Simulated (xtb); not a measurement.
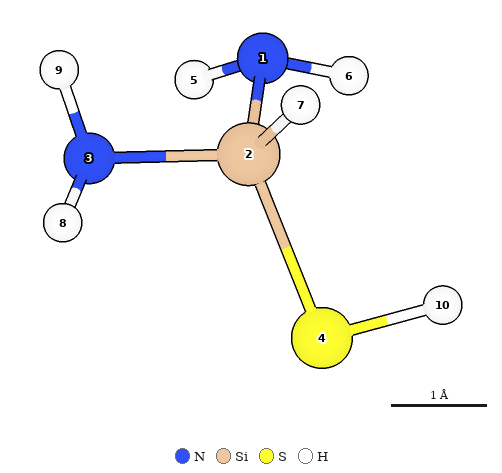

*The input geometry (ball-and-stick view, seen at a tilt; atoms are numbered from 1 in the order of the input).*

# Geometry relaxation, with input and output: SiN2H6S (part 1 of 5)

- system: SiN2H6S, SMILES N[SiH](N)S
- method: GFN2-xTB (xtb 6.7.1)

The geometry: force field.

### The input (geom.xyz)
```
10

N     -1.226800     0.642700     0.019900
Si     0.250500     0.074500     0.306000
N     -0.161700    -1.540400     0.116600
S      1.574100     0.661400    -1.284100
H     -1.672200     0.074700    -0.723800
H     -1.187700     1.613000    -0.435500
H      0.775600     0.388300     1.657500
H      0.748300    -2.083000     0.250800
H     -0.755000    -1.781800     0.926800
H      1.738000     1.899300    -0.831400
```

Run on 1 thread of Arm Neoverse V1, 24 GiB of memory available, shared host.

Launched with:
```bash
xtb geom.xyz --json --ohess --gfn 2 > geom.out 2> xtb.err
```

### Log
```
* xtb version 6.7.1
   ID    Z sym.   atoms
    1    7 N      1, 3
    2   14 Si     2
    3   16 S      4
    4    1 H      5-10

           -------------------------------------------------
          |                Calculation Setup                |
           -------------------------------------------------

          program call               : xtb geom.xyz --json --ohess --gfn 2
          coordinate file            : geom.xyz
          omp threads                :                     1

           -------------------------------------------------
          |                 G F N 2 - x T B                 |
           -------------------------------------------------

      * Hamiltonian:
        H0-scaling (s, p, d)           1.850000    2.230000    2.230000
        zeta-weighting                 0.500000
      * Dispersion:
        s8                             2.700000
        a1                             0.520000
        a2                             5.000000
        s9                             5.000000
      * Repulsion:
        kExp                           1.500000    1.000000
        rExp                           1.000000
      * Coulomb:
        alpha                          2.000000
        third order                    shell-resolved
        anisotropic                    true
        a3                             3.000000
        a5                             4.000000
        cn-shift                       1.200000
        cn-exp                         4.000000
        max-rad                        5.000000

          ...................................................
          :                      SETUP                      :
          :.................................................:
          :  # basis functions                  34          :
          :  # atomic orbitals                  32          :
          :  # shells                           16          :
          :  # electrons                        26          :
          :  max. iterations                   250          :
          :  Hamiltonian                  GFN2-xTB          :
          :  restarted?                      false          :
          :  GBSA solvation                  false          :
          :  PC potential                    false          :
          :  electronic temp.          300.0000000     K    :
          :  accuracy                    1.0000000          :
          :  -> integral cutoff          0.2500000E+02      :
          :  -> integral neglect         0.1000000E-07      :
          :  -> SCF convergence          0.1000000E-05 Eh   :
          :  -> wf. convergence          0.1000000E-03 e    :
          :  Broyden damping             0.4000000          :
          :  net charge                          0          :
          :  unpaired electrons                  0          :
          ...................................................

 iter      E             dE          RMSdq      gap      omega  full diag
   1    -13.9773146 -0.139773E+02  0.673E+00    5.05       0.0  T
   2    -14.0299423 -0.526278E-01  0.347E+00    5.28       1.0  T
   3    -14.0304327 -0.490333E-03  0.238E+00    5.31       1.0  T
   4    -14.0302659  0.166752E-03  0.106E+00    4.96       1.0  T
   5    -14.0345643 -0.429839E-02  0.524E-01    5.15       1.0  T
   6    -14.0350474 -0.483119E-03  0.137E-01    5.10       1.0  T
   7    -14.0350440  0.343754E-05  0.536E-02    5.12       1.0  T
   8    -14.0350476 -0.357974E-05  0.213E-02    5.11       1.5  T
   9    -14.0350491 -0.149817E-05  0.557E-03    5.11       5.7  T
  10    -14.0350491  0.131894E-07  0.271E-03    5.11      11.7  T
  11    -14.0350491 -0.353265E-07  0.115E-03    5.11      27.5  T
  12    -14.0350491 -0.468231E-08  0.586E-04    5.11      54.0  T
  13    -14.0350491 -0.994319E-09  0.182E-04    5.11     173.7  T

   *** convergence criteria satisfied after 13 iterations ***

         #    Occupation            Energy/Eh            Energy/eV
      -------------------------------------------------------------
         1        2.0000           -0.7656289             -20.8338
       ...           ...                  ...                  ...
         7        2.0000           -0.4822272             -13.1221
         8        2.0000           -0.4697478             -12.7825
         9        2.0000           -0.4693146             -12.7707
        10        2.0000           -0.4336692             -11.8007
        11        2.0000           -0.4093635             -11.1393
        12        2.0000           -0.3987003             -10.8492
        13        2.0000           -0.3694745             -10.0539 (HOMO)
        14                         -0.1816855              -4.9439 (LUMO)
        15                         -0.1600534              -4.3553
        16                         -0.1311192              -3.5679
        17                         -0.0973473              -2.6490
        18                         -0.0519917              -1.4148
       ...                                ...                  ...
        32                          0.8583889              23.3580
      -------------------------------------------------------------
                  HL-Gap            0.1877890 Eh            5.1100 eV
             Fermi-level           -0.2755800 Eh           -7.4989 eV

 SCC (total)                   0 d,  0 h,  0 min,  0.005 sec
 SCC setup                      ...        0 min,  0.000 sec (  1.282%)
 Dispersion                     ...        0 min,  0.000 sec (  0.673%)
 classical contributions        ...        0 min,  0.000 sec (  0.138%)
 integral evaluation            ...        0 min,  0.001 sec ( 13.445%)
 iterations                     ...        0 min,  0.003 sec ( 58.641%)
 molecular gradient             ...        0 min,  0.001 sec ( 24.316%)
 printout                       ...        0 min,  0.000 sec (  1.278%)

         :::::::::::::::::::::::::::::::::::::::::::::::::::::
         ::                     SUMMARY                     ::
         :::::::::::::::::::::::::::::::::::::::::::::::::::::
         :: total energy             -13.894998957082 Eh    ::
         :: gradient norm              0.193538981944 Eh/a0 ::
         :: HOMO-LUMO gap              5.109999444571 eV    ::
         ::.................................................::
         :: SCC energy               -14.035043125866 Eh    ::
         :: -> isotropic ES            0.047146390503 Eh    ::
         :: -> anisotropic ES          0.002435746397 Eh    ::
         :: -> anisotropic XC          0.003958435798 Eh    ::
         :: -> dispersion             -0.006184108490 Eh    ::
         :: repulsion energy           0.140044168784 Eh    ::
         :: add. restraining           0.000000000000 Eh    ::
         :: total charge               0.000000000000 e     ::
         :::::::::::::::::::::::::::::::::::::::::::::::::::::

      -----------------------------------------------------------
     |                   =====================                   |
     |                        A N C O P T                        |
     |                   =====================                   |
     |               Approximate Normal Coordinate               |
     |                Rational Function Optimizer                |
      -----------------------------------------------------------

          ...................................................
          :                      SETUP                      :
          :.................................................:
          :   optimization level            normal          :
          :   max. optcycles                   200          :
          :   ANC micro-cycles                  20          :
          :   degrees of freedom                24          :
          :.................................................:
          :   RF solver                   davidson          :
          :   write xtbopt.log                true          :
          :   linear?                        false          :
          :   energy convergence         0.5000000E-05 Eh   :
          :   grad. convergence          0.1000000E-02 Eh/α :
          :   maximum RF displ.          1.0000000          :
          :   Hlow (freq-cutoff)         0.1000000E-01      :
          :   Hmax (freq-cutoff)         5.0000000          :
          :   S6 in model hess.         20.0000000          :
          ...................................................

generating ANC from exact Hessian ...
Using Lindh-Hessian (1995)
 Shifting diagonal of input Hessian by    8.1236374009369516E-003
 Lowest  eigenvalues of input Hessian
    0.000000    0.000000    0.000000    0.000000    0.000000    0.000000
    0.010000    0.011765    0.014467    0.017364    0.024568    0.026531
    0.035292    0.042224    0.047051    0.105784    0.112258    0.150315
 Highest eigenvalues
    0.843373    0.877233    1.159123    1.184829    1.502199    1.823084

........................................................................
.............................. CYCLE    1 ..............................
........................................................................

 iter      E             dE          RMSdq      gap      omega  full diag
   1    -14.0350491 -0.140350E+02  0.307E-05    5.11       0.0  T
   2    -14.0350491 -0.685674E-12  0.190E-05    5.11    1663.6  T
   3    -14.0350491 -0.639488E-13  0.164E-05    5.11    1932.5  T
     SCC iter.                  ...        0 min,  0.001 sec
     gradient                   ...        0 min,  0.001 sec
 * total energy  :   -13.8949990 Eh     change       -0.1118927E-10 Eh
   gradient norm :     0.1935390 Eh/α   predicted     0.0000000E+00 (-100.00%)
   displ. norm   :     0.3959061 α      lambda       -0.3689567E-01
   maximum displ.:     0.2155593 α      in ANC's #10, #8, #4, ...

........................................................................
.............................. CYCLE    2 ..............................
........................................................................

 iter      E             dE          RMSdq      gap      omega  full diag
   1    -14.0519691 -0.140520E+02  0.680E-01    5.08       0.0  T
   2    -14.0521491 -0.179957E-03  0.463E-01    5.11       1.0  T
   3    -14.0520829  0.661384E-04  0.186E-01    5.08       1.0  T
   4    -14.0521405 -0.575706E-04  0.794E-02    5.11       1.0  T
   5    -14.0521838 -0.432702E-04  0.328E-02    5.10       1.0  T
   6    -14.0521846 -0.837599E-06  0.767E-03    5.10       4.1  T
   7    -14.0521846 -0.229011E-07  0.232E-03    5.10      13.7  T
   8    -14.0521846 -0.700560E-10  0.113E-03    5.10      28.1  T
   9    -14.0521846 -0.788031E-09  0.413E-04    5.10      76.5  T
  10    -14.0521846 -0.280416E-10  0.138E-04    5.10     229.0  T
     SCC iter.                  ...        0 min,  0.002 sec
     gradient                   ...        0 min,  0.001 sec
 * total energy  :   -13.9203015 Eh     change       -0.2530252E-01 Eh
   gradient norm :     0.0647566 Eh/α   predicted    -0.2133938E-01 ( -15.66%)
   displ. norm   :     0.3701514 α      lambda       -0.1073256E-01
   maximum displ.:     0.1973869 α      in ANC's #4, #8, #10, ...

........................................................................
.............................. CYCLE    3 ..............................
........................................................................

 iter      E             dE          RMSdq      gap      omega  full diag
   1    -14.0606372 -0.140606E+02  0.632E-01    5.16       0.0  T
   2    -14.0607157 -0.785198E-04  0.440E-01    5.17       1.0  T
   3    -14.0607080  0.772152E-05  0.121E-01    5.16       1.0  T
   4    -14.0607081 -0.101687E-06  0.603E-02    5.17       1.0  T
   5    -14.0607285 -0.203928E-04  0.281E-02    5.16       1.1  T
   6    -14.0607299 -0.138618E-05  0.666E-03    5.16       4.7  T
   7    -14.0607299 -0.551077E-08  0.262E-03    5.16      12.0  T
   8    -14.0607299 -0.192291E-08  0.117E-03    5.16      26.9  T
   9    -14.0607299 -0.539499E-09  0.228E-04    5.16     138.7  T
  10    -14.0607299 -0.466684E-10  0.662E-05    5.16     477.9  T
     SCC iter.                  ...        0 min,  0.002 sec
     gradient                   ...        0 min,  0.001 sec
 * total energy  :   -13.9273174 Eh     change       -0.7015955E-02 Eh
   gradient norm :     0.0180808 Eh/α   predicted    -0.6101522E-02 ( -13.03%)
   displ. norm   :     0.3345703 α      lambda       -0.3216887E-02
   maximum displ.:     0.1607851 α      in ANC's #3, #4, #7, ...

........................................................................
.............................. CYCLE    4 ..............................
........................................................................

 iter      E             dE          RMSdq      gap      omega  full diag
   1    -14.0591391 -0.140591E+02  0.521E-01    5.12       0.0  T
   2    -14.0591669 -0.278079E-04  0.364E-01    5.13       1.0  T
   3    -14.0591021  0.648696E-04  0.116E-01    5.10       1.0  T
   4    -14.0591693 -0.672248E-04  0.590E-02    5.12       1.0  T
   5    -14.0591807 -0.114211E-04  0.168E-02    5.12       1.9  T
   6    -14.0591807 -0.199137E-07  0.638E-03    5.12       5.0  T
   7    -14.0591807 -0.142294E-07  0.188E-03    5.12      16.8  T
   8    -14.0591807 -0.765059E-09  0.504E-04    5.12      62.8  T
   9    -14.0591807  0.414673E-10  0.250E-04    5.12     126.6  T
     SCC iter.                  ...        0 min,  0.002 sec
     gradient                   ...        0 min,  0.001 sec
 * total energy  :   -13.9294840 Eh     change       -0.2166520E-02 Eh
   gradient norm :     0.0168738 Eh/α   predicted    -0.1788481E-02 ( -17.45%)
   displ. norm   :     0.3203795 α      lambda       -0.1664249E-02
   maximum displ.:     0.1769913 α      in ANC's #2, #1, #7, ...

........................................................................
.............................. CYCLE    5 ..............................
........................................................................

 iter      E             dE          RMSdq      gap      omega  full diag
   1    -14.0606419 -0.140606E+02  0.486E-01    5.19       0.0  T
   2    -14.0606637 -0.218124E-04  0.326E-01    5.18       1.0  T
   3    -14.0606690 -0.534582E-05  0.735E-02    5.18       1.0  T
   4    -14.0606697 -0.709191E-06  0.292E-02    5.17       1.1  T
   5    -14.0606691  0.623134E-06  0.149E-02    5.18       2.1  T
   6    -14.0606703 -0.122237E-05  0.730E-03    5.17       4.3  T
   7    -14.0606704 -0.332254E-07  0.242E-03    5.17      13.1  T
   8    -14.0606704 -0.132095E-08  0.118E-03    5.17      26.8  T
   9    -14.0606704 -0.243080E-09  0.266E-04    5.17     118.8  T
  10    -14.0606704 -0.272102E-10  0.788E-05    5.17     401.5  T
     SCC iter.                  ...        0 min,  0.002 sec
     gradient                   ...        0 min,  0.001 sec
 * total energy  :   -13.9304177 Eh     change       -0.9337893E-03 Eh
   gradient norm :     0.0156323 Eh/α   predicted    -0.9175348E-03 (  -1.74%)
   displ. norm   :     0.2486557 α      lambda       -0.9132953E-03
   maximum displ.:     0.1860769 α      in ANC's #3, #4, #2, ...

........................................................................
.............................. CYCLE    6 ..............................
........................................................................
```

Run time: the xtb run behind this (10 atoms in its input) took 0.35 s of wall time on one thread of Arm Neoverse V1. The machine was shared, so the time is rough.
